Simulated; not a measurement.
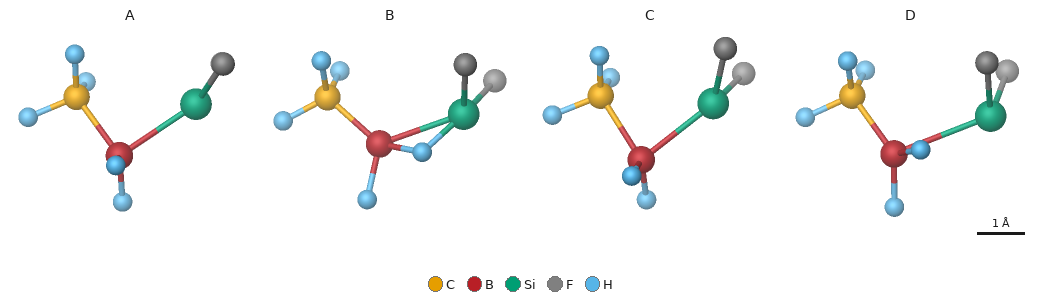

4 geometries from one relaxation of CH₅BF₂Si, in shuffled order. The picture is a ball-and-stick view, seen at a tilt.

The run was meant to prepare an end point of a later path (hydrogen shift) calculation, from a guessed geometry; whether the relaxed structure still is that end point isn't judged here.

Level of theory: UKS revPBE-D4/def2-SVP. (collinear spin; force threshold 0.02 eV/Å; at most 50 steps)

> Put them in the order of the run, from the start to the converged end.

B, D, A, C. They are steps 0, 4, 9, 18, at +459.4 kJ/mol, +78.5 kJ/mol, +3.83 kJ/mol relative to the last. Over 17 accepted moves (18 points after the start) the energy falls by 459.4 kJ/mol. Largest force component: 9.7 eV/Å at the start, 0.0091 eV/Å at the end. The line search rejected the trial step at point 15 of the run, counted from 0. An H atom moves most after the best rigid fit: 1.37 Å. Largest moves by element: H 1.37 Å, F 0.46 Å, B 0.41 Å, Si 0.34 Å, C 0.32 Å. Some distances before and after: H–Si 1.263 → 2.614 Å, C–Si 3.022 → 2.451 Å, B–C 1.547 → 1.689 Å, C–H 1.187 → 1.110 Å. Bonds break, among them: H–Si (1.26 → 2.61 Å). Among the angles between lasting bonds that change: Si–B–H 39.0° → 108.6°, C–B–Si 120.0° → 84.2°, H–B–H 88.4° → 119.3°. Cost: 59 s on 2 threads of Intel(R) Xeon(R) Platinum 8259CL CPU @ 2.50GHz (Skylake/Cascade Lake), on a shared host, peak memory 0.24 GiB.
